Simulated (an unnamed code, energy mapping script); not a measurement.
# CrSe2 in the CdI2 structure: exchange couplings from total energies

How strongly do the moments of CrSe2 in the CdI2 structure couple under PBEsol+U (2.45 eV)? The plan is to run several orders and fit a Heisenberg model.

Calculated with the unnamed code; PBEsol with U = 2.45 eV on Cr d, ortho-atomic projectors; plane waves, U on orthogonalised atomic orbitals unless named otherwise, collinear spin, no spin–orbit coupling.

**1. Starting point**

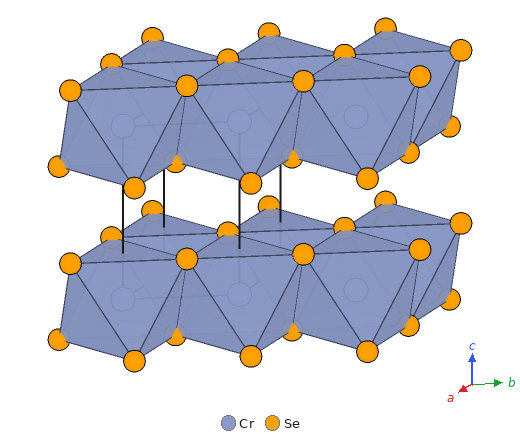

Start, viewed slightly off an axis; chromium light blue, selenium orange. 1×2×1 cells are drawn. Some periodic images of atoms are drawn too.

This cell was built for the study (CdI2 prototype, lattice guessed from radii), not taken from an experiment; the compound need not form in this structure.

The cell was relaxed beforehand in the unnamed code under PBE with U = 4.02 eV on Cr d, ortho-atomic projectors, D3(BJ) dispersion, from parallel moments.

A Hubbard U penalises fractional filling of the shell. It raises the cost of virtual hops to the neighbours, so couplings that rest on such hops usually weaken.

**2. A first run with parallel moments**

One run in the crystal's own cell, under PBEsol with U = 3.85 eV on Cr d, ortho-atomic projectors, shows which elements keep a moment. Transition or f elements with 0.3 μB or more enter the spin model; moments induced on other atoms do not.

Contents of input.yaml:

```yaml
crystal:
  lattice:
    - [3.595997966, 0.0, 0.0]
    - [-1.797998983, 3.114225591, 0.0]
    - [0.0, 0.0, 5.418453602]
  atoms:
    - { symbol: Cr, position: [0.0, 0.0, 0.0], spin: 3.0 }
    - { symbol: Se, position: [0.333333333, 0.666666667, 0.265310195] }
    - { symbol: Se, position: [0.666666667, 0.333333333, 0.734689805] }
magnetization:
  spin_polarized: true
kpoints:
  mp_grid: { grid: [8, 8, 5] }
hamiltonian:
  xc: pbesol
  hubbard:
    sites: [{ species: Cr, l: d, u_eff: 3.85 }]
    projectors: ortho-atomic
scf:
  occupations: { method: fermi_dirac, width: 0.05 }
output:
  eigenvalues: true
```

Run with:

```sh
> dft run input.yaml --threads 4 --pin off --max-ram 8192MiB --backend cpu --events-out ev --progress --plain --runs-dir out
```

Numbers of over 12 decimals in the logs are rounded to 6 here.

Output:

```text
Engine: dft, aarch64-unknown-linux-gnu
Pseudopotentials: kind: paw
Pseudopotential: Cr, paw, valence charge 14, recommended cutoff 420 eV (normal), Cr.paw
Pseudopotential: Se, paw, valence charge 16, recommended cutoff 420 eV (normal), Se.paw
Functional definition: PBEsol
  exchange = pbesol_x
  correlation = pbesol_c
Crystal: 3 atoms, lattice volume = 60.680 Å³
Basis set: ecut = 420 eV, 1147 PW (Γ)
Bands: 30, of which v1, the nominal top of the filled ones, is band 23 counted from 1 (22 counted from 0)
Symmetry: 12 space group operations
Space group: P-3m1 (ITA 164), of the structure as read, at distance tolerance 3.9e-5 Å
Magnetic group: BNS 164.85 (UNI 1315), of the structure as read, at distance tolerance 3.9e-5 Å
k-points: 40 of 320
Non-local potential: Cr, projectors of the file, l = 0: 3, l = 1: 2, l = 2: 3, l = 3: 1
Non-local potential: Se, projectors of the file, l = 0: 2, l = 1: 2, l = 2: 3, l = 3: 1
PAW form: soft (Blöchl's): semilocal exchange-correlation on the pseudo side does not see the compensation charge
PAW frozen core: Cr, regenerated for the run's functional, and the local potential with it (the file was generated under x = pbe(κ = 0.804, μ = 0.219515), c = pbe(β = 0.066725))
PAW frozen core: Se, regenerated for the run's functional, and the local potential with it (the file was generated under x = pbe(κ = 0.804, μ = 0.219515), c = pbe(β = 0.066725))
PAW one-centre angular grid: Cr, 590 points (default); XC on 64 Gauss nodes
PAW one-centre angular grid: Se, 590 points (default); XC on 64 Gauss nodes
Initial density: superposition of atomic densities (chi_scale 0.1, normalization cell, long waves kept (reshape's long-wave potential 0.04 eV rms))
Starting moments: Σ|m| = 3 μB on 1 of 3 sites
Initial wavefunctions: pseudopotential atomic-orbital guess
Functional: x = pbesol(κ = 0.804, μ = 0.123457), c = pbesol(β = 0.046)
SCF iter   1: F=—  HF=-14196.029317 eV  |F-HF|=—  |Δ(HF+E_count)|=         —  Δρ=2.97e-2 (↑2.97e-2 ↓2.54e-2)  dr2=1.94e0  dr2_m=2.10e-1  M=2.746 μB ∫|m|=3.963 μB  β_m=1.00  ethr=3.10e-3  ⟨swp⟩=5.6  Hψ=8859  notcnv=0
preconditioner: auto → Kerker (q_TF=auto, 2.605 Å⁻¹)  [metal: Δε(μ)=0.030 eV  Ē_g=9.528 eV  σ=0.050 eV  W_gap=0.15  n_scr=22 (ndim 8)  ℏωp=20.2 eV  f_vac=0.007  D(μ)=1.83/eV (n_scr^D=22)]
spin=Collinear: Kerker preconditioning applied to the charge; magnetization (m = ρ↑ − ρ↓) channel mixes plain (no charge-response kernel on spin).
SCF iter   2: F=—  HF=-14196.333583 eV  |F-HF|=—  |Δ(HF+E_count)|=   3.04e-1  Δρ=1.65e-2 (↑1.65e-2 ↓1.55e-2)  dr2=1.20e0  dr2_m=1.30e-2  M=2.618 μB ∫|m|=4.296 μB  β_m=1.00  ethr=3.10e-3  ⟨swp⟩=2.0  Hψ=3464  notcnv=0  defer=127
[...]
SCF iter  13: F=—  HF=-14196.286609 eV  |F-HF|=—  |Δ(HF+E_count)|=   3.77e-6  Δρ=5.44e-5 (↑5.44e-5 ↓1.10e-5)  dr2=1.86e-6  dr2_m=3.50e-7  M=2.617 μB ∫|m|=4.296 μB  β_m=0.93  ethr=2.03e-8  ⟨swp⟩=2.5  Hψ=4097  notcnv=0  defer=130
SCF iter  14: F=—  HF=-14196.286609 eV  |F-HF|=—  |Δ(HF+E_count)|=   7.66e-8  Δρ=2.74e-5 (↑2.74e-5 ↓7.96e-6)  dr2=7.14e-7  dr2_m=5.96e-8  M=2.617 μB ∫|m|=4.295 μB  β_m=0.96  ethr=4.04e-9  ⟨swp⟩=1.2  Hψ=2309  notcnv=0  defer=130
iter 15 met the thresholds in force, and the SCF goes on: an eigenvalue changes by 0.66 meV, over its tolerance of 0.50 meV (output.eigenvalues, Limitations)
SCF iter  15: F=-14196.286609 eV  HF=-14196.286609 eV  |F-HF|=1.68e-8  |Δ(HF+E_count)|=   9.39e-8  Δρ=2.46e-6 (↑2.46e-6 ↓1.40e-6)  dr2=2.10e-8  dr2_m=3.20e-10  M=2.617 μB ∫|m|=4.295 μB  β_m=0.98  ethr=2.17e-10  ⟨swp⟩=6.0  Hψ=7602  notcnv=0
SCF iter  16: F=-14196.286609 eV  HF=-14196.286609 eV  |F-HF|=5.31e-10  |Δ(HF+E_count)|=   2.20e-9  Δρ=3.74e-7 (↑3.74e-7 ↓3.70e-7)  dr2=1.16e-9  dr2_m=3.09e-12  M=2.617 μB ∫|m|=4.295 μB  ethr=4.56e-11  ⟨swp⟩=1.0  Hψ=5114  notcnv=0
SCF 1 converged in 16 iterations: F = -14196.286609 eV  dr2 = 1.16e-9
[...]
SCF converged after 16 iterations
an eigenvalue changed by more than its tolerance at an iteration that met the thresholds in force, so the SCF went on 1 time: the last check found none over its tolerance
Magnetization: 2.6168 μB (24.3084 up, 21.6916 down)
Absolute magnetization: 4.2562 μB (∫|ρ↑−ρ↓|, with the PAW one-centre terms)
Spin contamination: 0.5566 ħ² per cell (⟨S²⟩ above its minimum at these occupations)
Per-site moments (μB) at R_I (Å): [(3.103474, 1.041676), (-0.299249, 1.041676), (-0.299249, 1.041676)]
Free energy (F): -14196.286609 eV
Harris-Foulkes:  -14196.286609 eV  (|F-HF|=5.31e-10)
Internal energy: -14196.271017 eV  (E = F + TS)
E sigma→0 (E₀):  -14196.278813 eV
Entropy (-TS):   -0.015592 eV (-5.197 meV/atom)
Fermi energy:    9.641115 eV
--- Per-component energies (eV) ---
  E_band       = -969.414408
  E_kinetic    = 577.988765
  E_local      = -6273.751538  (includes V_loc(G=0)·N_el)
  E_nonlocal   = -1100.021440
  E_hartree    = 3005.621247
  E_xc         = -343.663413
  E_vxc        = -371.597805  (∫ρ·V_xc dr)
  E_hubbard    = 2.111065  (on-site DFT+U / exact-exchange correction)
  E_vhub       = -5.066460  (the Hubbard potential's part of the band-sum identity)
  E_paw        = -4906.474093  (= ΣΔE_a)
  E_vpaw       = 191.793342  (= ΣTr[D̂ρ^β])
  E_aug_tail   = -0.000807  (compensation charges beyond the density's cutoff)
  E_ewald      = -5160.257703
  E_core_change = 2.176900  (= ΣΔE_core)
  E_smearing   = -0.015592  (= −TS)
  E_closure    = 0.000000  (closes the sum)
  Σ components = -14196.286609   (vs F -14196.286609, Δ=0.00e0)
--- Band table (eV; the first three rows and the last of 80) ---
  k-point 0 ↑: bands = [... 19 lower, 7.5967, 7.5967, 7.9526, 10.6947, 10.6947, 11.4815, 12.1629, 12.1629, ... 3 higher]
  k-point 1 ↑: bands = [... 19 lower, 7.5925, 7.5925, 7.9356, 10.5071, 10.5071, 10.6651, 12.4065, 12.4065, ... 3 higher]
  k-point 2 ↑: bands = [... 19 lower, 7.5864, 7.5864, 7.8636, 9.4340, 10.2683, 10.2683, 12.7462, 12.7462, ... 3 higher]
  k-point 39 ↓: bands = [... 19 lower, 7.1427, 8.8739, 9.0947, 13.6460, 14.0672, 14.1519, 14.3213, 14.7589, ... 3 higher]
Occupation matrices written to <dir>
```

The job ended after 3.9 s (4 threads of Arm Neoverse V1, shared host; peak memory 0.45 GiB; 14 s of CPU time).

Spin moment in the sphere by atom:

```tsv
atom	spin moment in the sphere (μB)
Cr1	3.10
Se2	-0.30
Se3	-0.30
```

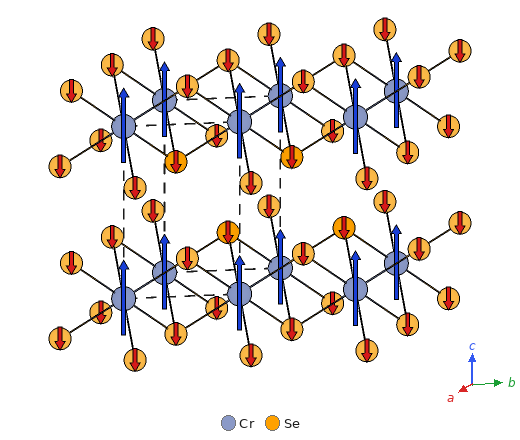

Spin moment in the sphere as arrows, the longest 3.10 μB. Up and down stand for the sign. Arrows give size and sign along the axis of quantisation, drawn up and down the page. Each arrow also spans its atom, so small moments look longer than they are. The two directions have two colours. 1×2×1 cells are drawn. Some periodic images of atoms are drawn too.

The run ends ferromagnetic; Cr carries the moments.

**3. Seed run in the crystal's own cell**

A corrected shell can settle in several orbital fillings. One parallel run, with an occupation width a fifth wider than the orders use, therefore is to supply the occupation matrices. All orders start from them.

input.yaml, the sections that differ from step 2:

```yaml
kpoints:
  mp_grid: { grid: [12, 12, 7] }
hamiltonian:
  xc: pbesol
  hubbard:
    sites: [{ species: Cr, l: d, u_eff: 2.45 }]
    projectors: ortho-atomic
scf:
  occupations: { method: fermi_dirac, width: 0.036 }
# crystal, magnetization, output: as in step 2
```

Output:

```text
[...]
Crystal: 3 atoms, lattice volume = 60.680 Å³
Basis set: ecut = 420 eV, 1147 PW (Γ)
Bands: 30, of which v1, the nominal top of the filled ones, is band 23 counted from 1 (22 counted from 0)
Symmetry: 12 space group operations
[...]
k-points: 112 of 1008
[...]
Starting moments: Σ|m| = 3 μB on 1 of 3 sites
[...]
SCF iter   1: F=—  HF=-14197.024671 eV  |F-HF|=—  |Δ(HF+E_count)|=         —  Δρ=3.24e-2 (↑3.24e-2 ↓2.46e-2)  dr2=1.87e0  dr2_m=2.21e-1  M=2.590 μB ∫|m|=3.677 μB  β_m=1.00  ethr=3.10e-3  ⟨swp⟩=5.2  Hψ=24882  notcnv=0
[...]
SCF iter  14: F=-14197.099618 eV  HF=-14197.099618 eV  |F-HF|=4.49e-9  |Δ(HF+E_count)|=   5.10e-8  Δρ=1.61e-6 (↑1.61e-6 ↓1.46e-6)  dr2=7.01e-9  dr2_m=7.92e-11  M=2.546 μB ∫|m|=3.942 μB  ethr=2.17e-10  ⟨swp⟩=6.3  Hψ=21083  notcnv=0
SCF 1 converged in 14 iterations: F = -14197.099618 eV  dr2 = 7.01e-9
[...]
SCF converged after 14 iterations
Magnetization: 2.5461 μB (24.2731 up, 21.7269 down)
Absolute magnetization: 3.9093 μB (∫|ρ↑−ρ↓|, with the PAW one-centre terms)
[...]
Per-site moments (μB) at R_I (Å): [(2.915591, 1.041676), (-0.250826, 1.041676), (-0.250826, 1.041676)]
Free energy (F): -14197.099618 eV
[...]
Internal energy: -14197.093194 eV  (E = F + TS)
E sigma→0 (E₀):  -14197.096406 eV
Entropy (-TS):   -0.006424 eV (-2.141 meV/atom)
Fermi energy:    9.741176 eV
[...]
--- Band table (eV; the first three rows and the last of 224) ---
  k-point 0 ↑: bands = [... 19 lower, 8.0291, 8.0291, 8.4104, 10.6610, 10.6610, 11.4488, 12.2239, 12.2239, ... 3 higher]
  k-point 1 ↑: bands = [... 19 lower, 8.0250, 8.0250, 8.3782, 10.5546, 10.5546, 10.9996, 12.3585, 12.3585, ... 3 higher]
  k-point 2 ↑: bands = [... 19 lower, 8.0158, 8.0158, 8.2372, 10.1159, 10.3536, 10.3536, 12.6276, 12.6276, ... 3 higher]
  k-point 111 ↓: bands = [... 19 lower, 6.8047, 8.8842, 8.8842, 13.1484, 13.3186, 13.3186, 14.1063, 14.1063, ... 3 higher]
Occupation matrices written to <dir>
```

The job ended after 7.9 s (4 threads; peak memory 0.62 GiB; 29 s of CPU time).

Read from the output:

- final state: ferromagnetic
- electrons in the corrected shells: 4.851 e
- largest moment: 2.916 μB

**4. Order 1: parallel, cell A of 6 atoms**

Each cell gets its own parallel run on the same mesh, so that most of the mesh error cancels in the differences.

Contents of input.yaml:

```yaml
crystal:
  lattice:
    - [-3.595997966, 0.0, 0.0]
    - [0.0, 0.0, -5.418453602]
    - [0.0, -6.228451182, 0.0]
  atoms:
    - { symbol: Cr, position: [0.5, 0.0, 0.5], spin: 3.0 }
    - { symbol: Cr, position: [0.0, 0.0, 0.0], spin: 3.0 }
    - { symbol: Se, position: [0.500000001, 0.734689805, 0.166666666] }
    - { symbol: Se, position: [0.0, 0.734689805, 0.666666666] }
    - { symbol: Se, position: [0.0, 0.265310195, 0.333333334] }
    - { symbol: Se, position: [0.499999999, 0.265310195, 0.833333334] }
magnetization:
  spin_polarized: true
kpoints:
  mp_grid: { grid: [10, 7, 6] }
hamiltonian:
  xc: pbesol
  hubbard:
    sites:
      - { species: Cr, l: d, u_eff: 2.45 }
      - { site: 0, l: d, u_eff: 2.45, starting_ns: [{ spin: up, occupation_matrix: cr1_major }, { spin: down, occupation_matrix: cr1_minor }] }
      - { site: 1, l: d, u_eff: 2.45, starting_ns: [{ spin: up, occupation_matrix: cr1_major }, { spin: down, occupation_matrix: cr1_minor }] }
    projectors: ortho-atomic
    occupation_matrices:
      cr1_major:
        matrix:
          - [0.958, 0.0, 0.0, 0.0, 0.0]
          - [0.0, 0.703, 0.0, 0.0, -0.167]
          - [0.0, 0.0, 0.703, -0.167, 0.0]
          - [0.0, 0.0, -0.167, 0.845, 0.0]
          - [0.0, -0.167, 0.0, 0.0, 0.845]
      cr1_minor:
        matrix:
          - [0.072, 0.0, 0.0, 0.0, 0.0]
          - [0.0, 0.216, 0.0, 0.0, 0.1]
          - [0.0, 0.0, 0.216, 0.1, 0.0]
          - [0.0, 0.0, 0.1, 0.147, 0.0]
          - [0.0, 0.1, 0.0, 0.0, 0.147]
scf:
  occupations: { method: fermi_dirac, width: 0.03 }
output:
  eigenvalues: true
  write_density: true
  write_potential: true
  elf: true
  volumetric_format: npy
```

Output:

```text
[...]
Crystal: 6 atoms, lattice volume = 121.360 Å³
Basis set: ecut = 420 eV, 2331 PW (Γ)
Bands: 59, of which v1, the nominal top of the filled ones, is band 46 counted from 1 (45 counted from 0)
Symmetry: 8 space group operations
[...]
k-points: 132 of 420
[...]
Starting moments: Σ|m| = 6 μB on 2 of 6 sites
[...]
SCF iter   1: F=—  HF=-28394.433367 eV  |F-HF|=—  |Δ(HF+E_count)|=         —  Δρ=3.51e-2 (↑3.51e-2 ↓2.47e-2)  dr2=3.60e0  dr2_m=5.04e-1  M=5.287 μB ∫|m|=7.128 μB  β_m=1.00  ethr=3.10e-3  ⟨swp⟩=5.9  Hψ=51159  notcnv=0  defer=13
[...]
SCF iter  14: F=-28394.199024 eV  HF=-28394.199024 eV  |F-HF|=8.35e-8  |Δ(HF+E_count)|=   1.90e-9  Δρ=6.65e-6 (↑6.65e-6 ↓1.25e-6)  dr2=9.21e-8  dr2_m=8.75e-9  M=5.062 μB ∫|m|=7.906 μB  ethr=1.09e-10  ⟨swp⟩=1.0  Hψ=30945  notcnv=0
SCF 1 converged in 14 iterations: F = -28394.199024 eV  dr2 = 9.21e-8
[...]
SCF converged after 14 iterations
Magnetization: 5.0620 μB (48.5310 up, 43.4690 down)
Absolute magnetization: 7.8391 μB (∫|ρ↑−ρ↓|, with the PAW one-centre terms)
[...]
Per-site moments (μB) at R_I (Å): [(2.914506, 1.041676), (2.914506, 1.041676), (-0.255376, 1.041676), (-0.255376, 1.041676), (-0.255376, 1.041676), (-0.255376, 1.041676)]
Free energy (F): -28394.199024 eV
[...]
Internal energy: -28394.191588 eV  (E = F + TS)
E sigma→0 (E₀):  -28394.195306 eV
Entropy (-TS):   -0.007436 eV (-1.239 meV/atom)
Fermi energy:    9.744692 eV
[...]
--- Specified on-site occupations, and those of the state reported ---
  electrons in the specified blocks: 9.7040 specified, 9.7037 found
  site 0 (l=d) ↑: largest change of an orbital's occupation 0.0014; electrons 4.0540 specified, 4.0525 found; spectral distance 0.0014
[...]
site 0 (l=d) ↓: largest change of an orbital's occupation 0.0006; electrons 0.7980 specified, 0.7994 found; spectral distance 0.0008
[...]
--- Band table (eV; the first three rows and the last of 264) ---
  k-point 0 ↑: bands = [... 42 lower, 8.2784, 8.3540, 8.3645, 8.4124, 8.8752, 10.6637, 10.6650, 11.4512, ... 9 higher]
  k-point 1 ↑: bands = [... 42 lower, 7.9785, 8.3673, 8.4321, 8.7600, 9.0215, 10.1832, 10.5268, 11.1119, ... 9 higher]
  k-point 2 ↑: bands = [... 42 lower, 7.8176, 8.2238, 8.6223, 9.2318, 9.3147, 9.3916, 10.1744, 10.4330, ... 9 higher]
  k-point 131 ↓: bands = [... 42 lower, 9.2193, 9.2193, 12.6564, 12.6564, 13.2494, 13.2494, 13.3669, 13.3669, ... 9 higher]
Occupation matrices written to <dir>
```

Elapsed: 46 s, on 4 threads; peak memory 1.6 GiB; 3 min of CPU time.

Spin moment in the sphere by atom:

```tsv
atom	spin moment in the sphere (μB)
Cr1	2.91
Cr2	2.91
Se3	-0.26
Se4	-0.26
Se5	-0.26
Se6	-0.26
```

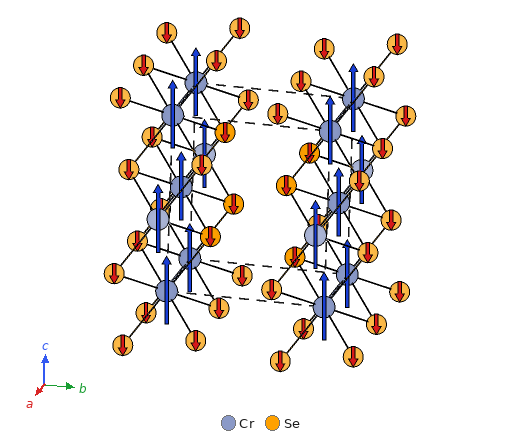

Spin moment in the sphere as arrows, the longest 2.91 μB. Up and down stand for the sign. Arrows give size and sign along the axis of quantisation, drawn up and down the page. Each arrow also spans its atom, so small moments look longer than they are. The two directions have two colours. Some periodic images of atoms are drawn too.

The run ends ferromagnetic.

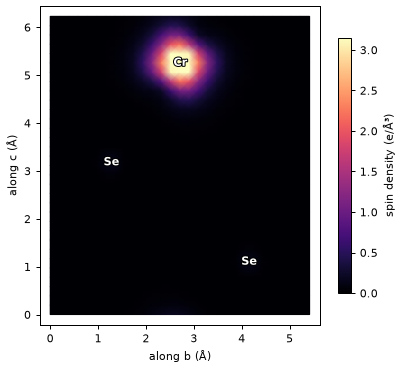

Spin density in the bc plane at fractional x = 0.000, with atoms of Cr and Se within 0.2 Å of it. The map starts off the cell's origin, so that atoms lie inside it.

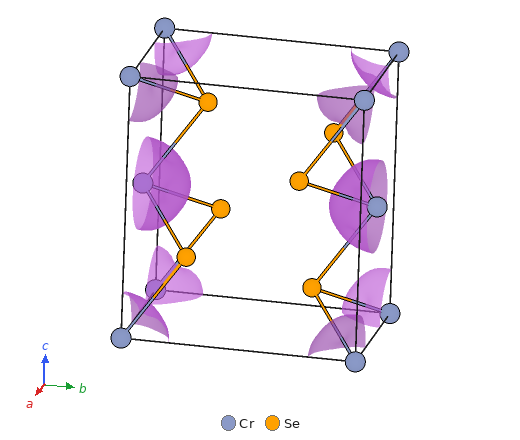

Surface of spin density = 0.12 e/Å³, which holds about 70 % of the integral of its size.

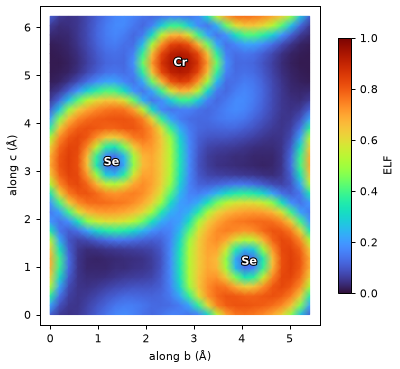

ELF in the bc plane at fractional x = 0.000, with atoms of Cr and Se within 0.2 Å of it. It is the smooth field of the valence electrons, not physical close to the nuclei. The map starts off the cell's origin, so that atoms lie inside it.

[end of part 1 of 3]

[Logs and program files are shortened in this print: banners, set-up blocks, solver, clock and traceback lines can be left out without a mark of their own.]

[Logs are printed without paths, hosts, clocks, repeated set-up lines and the standing remarks that a program may print on its own settings, such as how far it seeks lower states.]

[Hosts, paths, dates, database ids (printed as entryN), source tags and the programs' standing remarks are cut or masked in the printed files.]

[Where a cell is said to come from a database of computed structures, the database is the Materials Project.]
